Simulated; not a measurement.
Run report: CdBr2, single-point calculation

The run: single-point calculation of CdBr2 (Fm-3m, 3 atoms in the cell). Method and program: independent-particle optics of PBE bands, plane waves, PAW, no spin polarisation.

The structure was built on a prototype by a generator. The geometry comes from this level: r2SCAN.

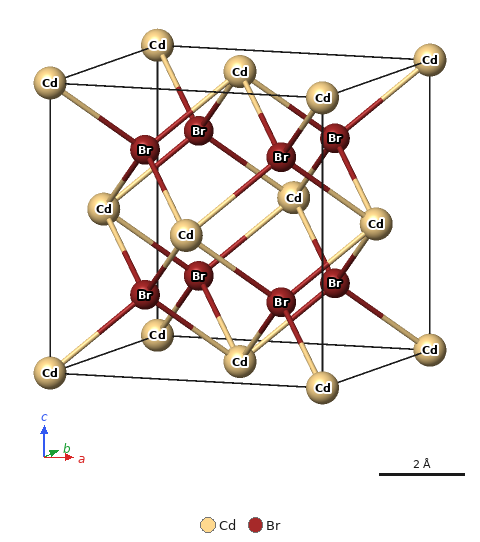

Fig. 1: The input geometry (ball-and-stick view of the cell 4 times as large as that of the calculation, set on its symmetry axes, seen slightly off an axis). An atom can appear more than once, as a periodic image. Near neighbours in the periodic cell (some may lie outside the picture): Cd has 8 Br at 3.01 Å; Br has 4 Cd at 3.01 Å.

The input:
```yaml
crystal:
  lattice:
    - [0.0, 3.4704294216, 3.4704294216]
    - [3.4704294216, 0.0, 3.4704294216]
    - [3.4704294216, 3.4704294216, 0.0]
  atoms:
    - { symbol: Cd, position: [0.0, 0.0, 0.0] }
    - { symbol: Br, position: [0.25, 0.25, 0.25] }
    - { symbol: Br, position: [0.75, 0.75, 0.75] }
kpoints:
  mp_grid: { grid: [6, 6, 6] }
hamiltonian:
  xc: pbe
scf:
  occupations: { method: fixed }
output:
  optics:
    e_range: [0, 12]
    de: 0.05
    sigma: 0.1
    bands: { spectra_wanted_up_to: 12 }
```

Machine: 4 threads of Arm Neoverse V1, 24 GiB of memory available, shared host.

Launch command:
```bash
dft run input.yaml --threads 4 --pin off --max-ram 3686MiB --backend cpu --events-out ev --progress --plain --runs-dir out
```

Output:
```
Engine: dft, aarch64-unknown-linux-gnu
Pseudopotentials: kind: paw
Pseudopotential: Cd, paw, valence charge 20, recommended cutoff 420 eV (normal), Cd.paw
Pseudopotential: Br, paw, valence charge 7, recommended cutoff 420 eV (normal), Br.paw
Functional definition: PBE
  parameter kappa = 0.804
  parameter beta = 0.06672455060314922
  exchange = pbe_x(kappa = kappa, mu = beta*pi^2/3)
  correlation = pbe_c(beta = beta)
Crystal: 3 atoms, lattice volume = 83.595 Å³
Basis set: ecut = 420 eV, 1639 PW (Γ)
Bands: 21, of which v1, the nominal top of the filled ones, is band 17 counted from 1 (16 counted from 0)
Symmetry: 48 space group operations
Space group: Fm-3m (ITA 225), of the structure as read, at distance tolerance 4.4e-5 Å
k-points: 16 of 216
Non-local potential: Cd, projectors of the file, l = 0: 3, l = 1: 2, l = 2: 2, l = 3: 1
Non-local potential: Br, projectors of the file, l = 0: 2, l = 1: 2, l = 2: 2
PAW form: soft (Blöchl's): semilocal exchange-correlation on the pseudo side does not see the compensation charge
PAW one-centre angular grid: Cd, 590 points (default); XC on 64 Gauss nodes
PAW one-centre angular grid: Br, 110 points (default); XC on 64 Gauss nodes
Initial density: superposition of atomic densities (neutral atoms: chi_scale 0, normalization atom), corrected by the library's trained network
Initial wavefunctions: pseudopotential atomic-orbital guess
Functional: x = pbe(κ = 0.804, μ = 0.2195149727645171), c = pbe(β = 0.06672455060314922)
SCF iter   1: F=—  HF=-13822.554425 eV  |F-HF|=—  |Δ(HF+E_count)|=         —  Δρ=1.16e-3  dr2=1.30e-3  ethr=1.77e-3  ⟨swp⟩=5.4  Hψ=1329  notcnv=0  defer=26
preconditioner: auto → none  [insulator: Δε(μ)=0.324 eV  Ē_g=11.522 eV  n_scr=14 (ndim 8)  ℏωp=20.7 eV  f_vac=0.091  ε∞_Penn≈4.2]
SCF iter   2: F=—  HF=-13822.554791 eV  |F-HF|=—  |Δ(HF+E_count)|=   3.67e-4  Δρ=3.10e-4  dr2=7.12e-5  ethr=3.81e-6  ⟨swp⟩=3.3  Hψ=900  notcnv=0  defer=29
SCF iter   3: F=—  HF=-13822.554885 eV  |F-HF|=—  |Δ(HF+E_count)|=   9.39e-5  Δρ=1.59e-4  dr2=1.51e-5  ethr=2.10e-7  ⟨swp⟩=2.3  Hψ=543  notcnv=0  defer=26
SCF iter   4: F=—  HF=-13822.554925 eV  |F-HF|=—  |Δ(HF+E_count)|=   4.03e-5  Δρ=6.13e-5  dr2=2.75e-6  ethr=4.44e-8  ⟨swp⟩=2.0  Hψ=574  notcnv=0  defer=23
SCF iter   5: F=—  HF=-13822.554936 eV  |F-HF|=—  |Δ(HF+E_count)|=   1.10e-5  Δρ=9.04e-6  dr2=7.24e-8  ethr=8.08e-9  ⟨swp⟩=2.5  Hψ=596  notcnv=0  defer=6
SCF iter   6: F=—  HF=-13822.554937 eV  |F-HF|=—  |Δ(HF+E_count)|=   1.65e-7  Δρ=1.79e-6  dr2=2.70e-9  ethr=2.13e-10  ⟨swp⟩=2.1  Hψ=551  notcnv=0  defer=7
SCF iter   7: F=—  HF=-13822.554937 eV  |F-HF|=—  |Δ(HF+E_count)|=   1.15e-9  Δρ=4.11e-7  dr2=1.26e-10  ethr=7.93e-12  ⟨swp⟩=2.1  Hψ=521  notcnv=0  defer=7
SCF iter   8: F=-13822.554937 eV  HF=-13822.554937 eV  |F-HF|=5.46e-12  |Δ(HF+E_count)|=  1.60e-10  Δρ=2.56e-8  dr2=3.83e-13  ethr=1.00e-12  ⟨swp⟩=6.3  Hψ=1223  notcnv=0
SCF 1 converged in 8 iterations: F = -13822.554937 eV  dr2 = 3.83e-13
  greatest PAW one-centre occupation: 1.000 electrons in one spin orbital (limit 2), on the Cd atom at site 0 (counted from 0), in its partial waves of l = 0
NSCF: frozen V_eff on 16 k-points
Optics k sum: 0 of 16 k-points
Optics k sum: 1 of 16 k-points
Optics k sum: 2 of 16 k-points
Optics k sum: 3 of 16 k-points
Optics k sum: 4 of 16 k-points
Optics k sum: 5 of 16 k-points
Optics k sum: 6 of 16 k-points
Optics k sum: 7 of 16 k-points
Optics k sum: 8 of 16 k-points
Optics k sum: 9 of 16 k-points
Optics k sum: 10 of 16 k-points
Optics k sum: 11 of 16 k-points
Optics k sum: 12 of 16 k-points
Optics k sum: 13 of 16 k-points
Optics k sum: 14 of 16 k-points
Optics k sum: 15 of 16 k-points
Optics k sum: 16 of 16 k-points
Optics k sum: 0 of 16 k-points
Optics k sum: 1 of 16 k-points
Optics k sum: 2 of 16 k-points
Optics k sum: 3 of 16 k-points
Optics k sum: 4 of 16 k-points
Optics k sum: 5 of 16 k-points
Optics k sum: 6 of 16 k-points
Optics k sum: 7 of 16 k-points
Optics k sum: 8 of 16 k-points
Optics k sum: 9 of 16 k-points
Optics k sum: 10 of 16 k-points
Optics k sum: 11 of 16 k-points
Optics k sum: 12 of 16 k-points
Optics k sum: 13 of 16 k-points
Optics k sum: 14 of 16 k-points
Optics k sum: 15 of 16 k-points
Optics k sum: 16 of 16 k-points
NSCF: frozen V_eff on 1 k-points
NSCF: frozen V_eff on 1 k-points
output.optics: what the bands over the 39 summed would add to eps1, eps2 and the energy-loss function is held between a lower and an upper bound (7 Lanczos steps). eps1, eps2 and their loss function (loss_summed_bands) are given on every row as the summed bands alone make them. Along an axis, on a row where the two bounds hold the loss function to about 1 % of the greater of itself and 0.5 % of |1/eps|, its cell (loss_completed) is given, with the completed eps1 and eps2 that it is formed of (a cell that is left empty reads nan in the table and null in the record). The two bounds hold it so along every axis on all 241 rows up to 12.000 eV. The run works to bound the rows up to 12.000 eV and no higher ones: a peak of the loss function over that energy may be left empty with no warning. To have the run work for it, set output.optics.bands.spectra_wanted_up_to to a higher energy. perfect_screening_sum, loss_f_sum_n_eff and, beside carriers, perfect_screening_limit are those of loss_summed_bands: over the bounded function the two sums would run over rows that are not all bounded, and lack what the bands left out lay past the top of the energy grid. Bounded is said of the bands left out alone, which are those that the basis at basis.ecutwfc holds: it says nothing of that cutoff, of the k-point mesh, of what the sum inside its cells errs by (eps2_relative_error), of the factors of all_electron_strengths, nor of how far the SCF is converged. The bands left out are taken at the k-points, and what their mean over the points' cells stands off that by is in neither bound: the run's estimate of it, which the test of a row counts in, is 0.03 % of |eps| at the most among the values given; where the mean stood off by over 0.5 % the points' spread read 0.1 to 3 times that
SCF converged after 8 iterations
Free energy (F): -13822.554937 eV
Harris-Foulkes:  -13822.554937 eV  (|F-HF|=5.46e-12)
Internal energy: -13822.554937 eV  (E = F + TS)
E sigma→0 (E₀):  -13822.554937 eV
Fermi energy:    5.466466 eV
--- Per-component energies (eV) ---
  E_band       = -551.602909
  E_kinetic    = 770.899680
  E_local      = -4578.351329  (includes V_loc(G=0)·N_el)
  E_nonlocal   = 176.320806
  E_hartree    = 2036.442571
  E_xc         = -703.991559
  E_vxc        = -426.468093  (∫ρ·V_xc dr)
  E_paw        = -8578.807368  (= ΣΔE_a)
  E_vpaw       = -566.889101  (= ΣTr[D̂ρ^β])
  E_aug_tail   = 0.000013  (compensation charges beyond the density's cutoff)
  E_ewald      = -2945.067750
  E_smearing   = -0.000000  (= −TS)
  E_closure    = -0.000000  (closes the sum)
  Σ components = -13822.554937   (vs F -13822.554937, Δ=0.00e0)
--- Band table (eV; the first three rows and the last of 16) ---
  k-point 0: bands = ["-96.2975", "-57.3732", "-57.3732", "-57.3732", "-9.0428", "-7.6777", "-2.3821", "-2.3821", "-2.3821", "-2.1740", "-2.1740", "3.3343", "3.3343", "3.3343", "4.5499", "4.5499", "4.5499", "5.7802", "10.1865", "10.1865", "10.1865"]
  k-point 1: bands = ["-96.2975", "-57.3732", "-57.3732", "-57.3732", "-8.9486", "-7.7796", "-2.3645", "-2.3645", "-2.2923", "-2.1752", "-2.1752", "2.9368", "3.3019", "3.3019", "3.8048", "4.3943", "4.3943", "6.9290", "10.3899", "10.5748", "10.5748"]
  k-point 2: bands = ["-96.2975", "-57.3732", "-57.3732", "-57.3732", "-8.6982", "-8.0362", "-2.3340", "-2.3340", "-2.1721", "-2.1721", "-2.1411", "2.2161", "3.2597", "3.2597", "3.2938", "4.0818", "4.0818", "8.0583", "11.4775", "11.5631", "11.5631"]
  k-point 15: bands = ["-96.2975", "-57.3732", "-57.3732", "-57.3732", "-8.4232", "-8.2383", "-2.2446", "-2.2195", "-2.2037", "-2.1658", "-2.0961", "0.7823", "1.8490", "2.6703", "4.2272", "5.3079", "5.4620", "7.7904", "11.6362", "12.1483", "13.0549"]
```

File optics_head.txt:
```
# E[eV]	eps2_xx	eps2_yy	eps2_zz	eps2_xy	eps2_xz	eps2_yz	eps1_xx	eps1_yy	eps1_zz	eps1_xy	eps1_xz	eps1_yz	loss_summed_bands_xx	loss_summed_bands_yy	loss_summed_bands_zz	eps1_completed_xx	eps1_completed_yy	eps1_completed_zz	eps2_completed_xx	eps2_completed_yy	eps2_completed_zz	loss_completed_xx	loss_co
# format = dft-optics/6
# eps_inf(xx yy zz) = 6.252088 6.252088 6.252088
# eps_inf_bands = all
# eps_inf_summed_bands(xx yy zz) = 6.140593 6.140593 6.140593
# eps_inf_completed(xx yy zz) = 6.252088 6.252088 6.252088
# k_sum = mesh_cells
# eps2_relative_error = 0.0019
# eps_inf_relative_error = 0.0040
# f_sum_n_eff(xx yy zz) = 17.902950 17.902950 17.902950 of n_electrons = 34.000000
# f_sum_n_eff_momentum_only(xx yy zz) = 15.831083 15.831083 15.831083
# loss_f_sum_n_eff(xx yy zz) = 17.903392 17.903392 17.903392
# perfect_screening_sum(xx yy zz) = 0.837149 0.837149 0.837149
# perfect_screening_sum_on_rows(xx yy zz) = 0.837149 0.837149 0.837149
# the maxima of the summed bands' own loss function (the loss_summed_bands columns) are measured between the rows too: peak_sampling_summed_bands says what part of their heights the rows count for, and missed_extrema_summed_bands lists those of which they count for under four fifths, the half width
# peak_sampling_summed_bands_xx(least_part_sampled least_sampled_at_ev n_extrema n_missed) = 9.975766e-1 8.908260959557849 9 0
# peak_sampling_summed_bands_yy(least_part_sampled least_sampled_at_ev n_extrema n_missed) = 9.975766e-1 8.90826095955785 9 0
# peak_sampling_summed_bands_zz(least_part_sampled least_sampled_at_ev n_extrema n_missed) = 9.975766e-1 8.908260959557849 9 0
# peak_sampling_completed and missed_extrema_completed say the same of the loss function that is bounded in the bands left out (the loss_completed columns), of its maxima between two points that are bounded alone
# peak_sampling_completed_xx(least_part_sampled least_sampled_at_ev n_extrema n_missed) = 9.963127e-1 6.183189625330686 9 0
# peak_sampling_completed_yy(least_part_sampled least_sampled_at_ev n_extrema n_missed) = 9.963127e-1 6.183189625330685 9 0
# peak_sampling_completed_zz(least_part_sampled least_sampled_at_ev n_extrema n_missed) = 9.963127e-1 6.1831896253306855 9 0
# n_bands = 39
# n_bands_set_by = photon_energy
# the loss_summed_bands columns' heights are not shown to be converged in n_bands (drawn for output.optics.bands)
# valid_up_to_ev = 19.581561
# least_direct_gap_ev = 1.230317e0 at k(fractional) = 0.000000 0.000000 0.000000, k_point = 0, channel = 0, bands = 16 17 (counted from 0)
# evaluated_top_ev = 125.050000
# all_electron_strengths = true
# band_completion = completed
# the eps1, eps2 and loss_summed_bands columns, and eps_inf_summed_bands or eps1_interband_at_0, are the summed bands' own on every row. eps_inf is eps_inf_completed where that is given along all three axes. loss_summed_bands is the loss function of that eps1 and eps2 (beside carriers the total's).
# response = whole
# tolerance = 0.01
# method = lanczos_chains
# lanczos_steps = 7
# chains_run = together
# ended_by = wanted_rows_settled
# boundable_up_to_ev = 19.581555
# wanted_up_to_ev = 12.000000
# the run works to bound the rows up to wanted_up_to_ev and no higher ones, so that a peak of the completed columns over that energy may read nan with no warning: a higher spectra_wanted_up_to under output.optics.bands (a deck at auto types it in the place of auto) has the run work for it too
# change_inside_cells = 0.0003 (estimated)
# the bands left out are taken at the k-points, and what their mean over the points' cells stands off that by is in neither bound: this much, as a part of |eps| at the most among the values given, which the test of a row counts in (under method = linear_solves it holds an estimate of how far a sum a
# bound_at_0(xx yy zz) = bounded bounded bounded
# rows_by_bound_xx(bounded bounds_too_wide limited_by_band_error limited_by_mesh_spread above_boundable_range not_finite) = 241 0 0 0 0 0
# rows_by_bound_yy(bounded bounds_too_wide limited_by_band_error limited_by_mesh_spread above_boundable_range not_finite) = 241 0 0 0 0 0
# rows_by_bound_zz(bounded bounds_too_wide limited_by_band_error limited_by_mesh_spread above_boundable_range not_finite) = 241 0 0 0 0 0
# bounded_ranges_ev_xx = 0.000000-12.000000
# bounded_ranges_ev_yy = 0.000000-12.000000
# bounded_ranges_ev_zz = 0.000000-12.000000
```

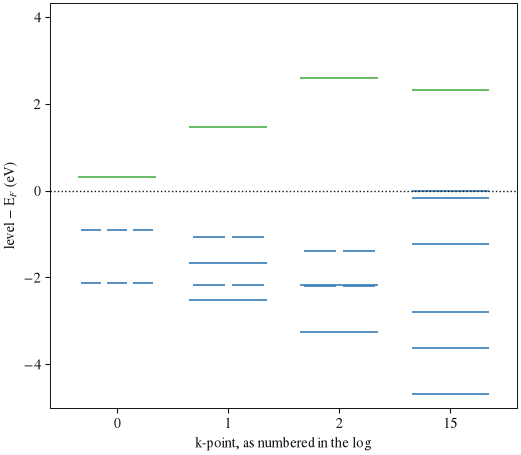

Fig. 2: Kohn–Sham levels near the Fermi level (dotted) at the few k-points that the log prints; levels within 0.02 eV of each other stand side by side. Among these points the highest filled and lowest empty levels are 0.32 eV apart, which is the gap on the mesh.

Results in brief:

```json
{"quantity": "outcome", "value": "converged"}
{"quantity": "space group (tolerance 0.01 Å)", "value": "Fm-3m (225)"}
{"quantity": "electrons treated", "value": "34"}
{"quantity": "free energy", "value": "−13822.5549 eV"}
{"quantity": "Fermi energy", "value": "5.466 eV"}
{"quantity": "gap on the k-point mesh", "value": "0.31 eV"}
{"quantity": "wall time", "value": "6.8 s (CPU time 25 s)"}
{"quantity": "peak memory", "value": "0.64 GiB"}
```
